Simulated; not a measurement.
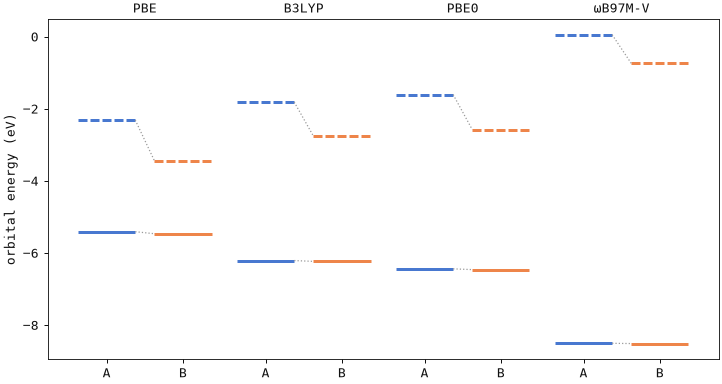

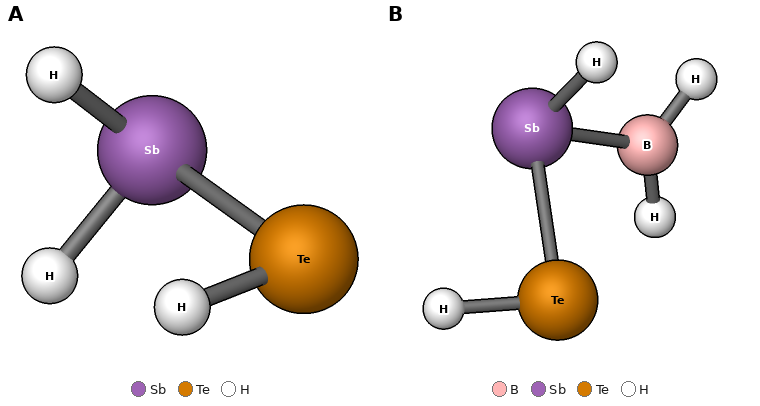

One change: A, SbH₃Te (SMILES [SbH2][TeH]), becomes B, BSbH₄Te (SMILES [BH2][SbH][TeH]). H on Sb is replaced by BH₂. HOMO (solid) and LUMO (dashed) computed in def2-TZVPP at PBE0-D4/def2-TZVP geometries, both minima by their frequencies, gas phase. Empty levels above zero depend strongly on the basis.

### What does the change do to HOMO and LUMO?

PBE: the HOMO falls by 0.06 eV, the LUMO falls by 1.13 eV, and the separation goes from 3.10 to 2.03 eV. B3LYP: the HOMO falls by 0.02 eV, the LUMO falls by 0.94 eV, and the separation goes from 4.40 to 3.48 eV. PBE0: the HOMO falls by 0.02 eV, the LUMO falls by 0.97 eV, and the separation goes from 4.83 to 3.88 eV. ωB97M-V: the HOMO hardly moves, the LUMO falls by 0.79 eV, and the separation goes from 8.56 to 7.77 eV.

### Do the functionals agree on the effect?

They agree on the direction for both levels; the HOMO shift lies between −0.06 and −0.01 eV and the LUMO shift between −1.13 and −0.79 eV, while the separations themselves differ by up to 5.7 eV between functionals.

Note: core potentials past krypton; spin-orbit coupling is left out, and with Sb and Te it can shift these values.
